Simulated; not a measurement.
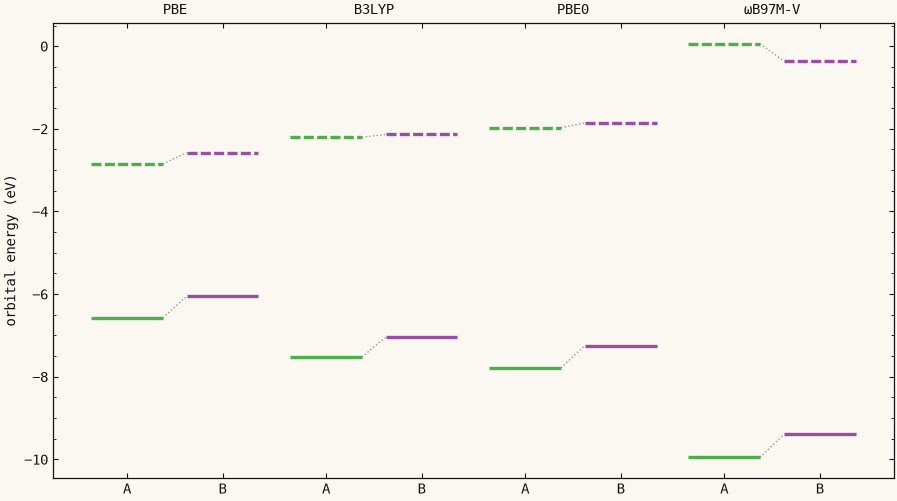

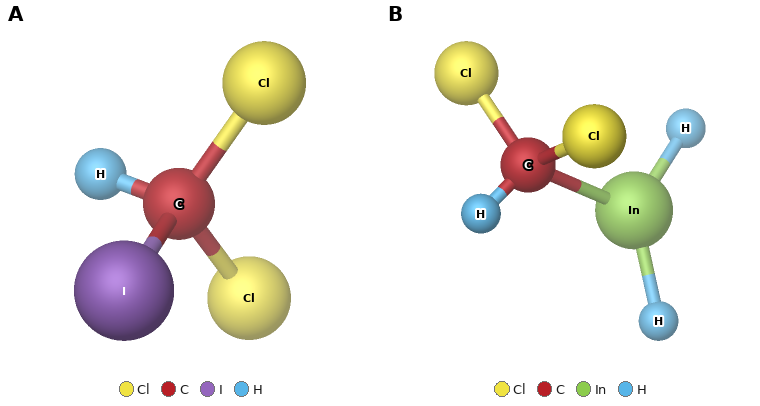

One change: A, CHCl₂I (SMILES ClC(Cl)I), becomes B, CH₃Cl₂In (SMILES Cl[CH](Cl)[InH2]). I on C is replaced by InH₂. HOMO (solid) and LUMO (dashed) computed in def2-TZVPP at PBE0-D4/def2-TZVP geometries, both minima by their frequencies, gas phase. Empty levels above zero depend strongly on the basis.

Q: What does the change do to HOMO and LUMO?

A: PBE: the HOMO rises by 0.53 eV, the LUMO rises by 0.28 eV, and the separation goes from 3.73 to 3.48 eV. B3LYP: the HOMO rises by 0.48 eV, the LUMO rises by 0.07 eV, and the separation goes from 5.32 to 4.91 eV. PBE0: the HOMO rises by 0.54 eV, the LUMO rises by 0.11 eV, and the separation goes from 5.81 to 5.39 eV. ωB97M-V: the HOMO rises by 0.56 eV, the LUMO falls by 0.42 eV, and the separation goes from 10.01 to 9.03 eV.

Q: Do the functionals agree on the effect?

A: Not on every direction; the HOMO shift lies between 0.48 and 0.56 eV and the LUMO shift between −0.42 and 0.28 eV, while the separations themselves differ by up to 6.3 eV between functionals.

Known limits of this run: core potentials past krypton; spin-orbit coupling is left out, and with In and I it can shift these values.
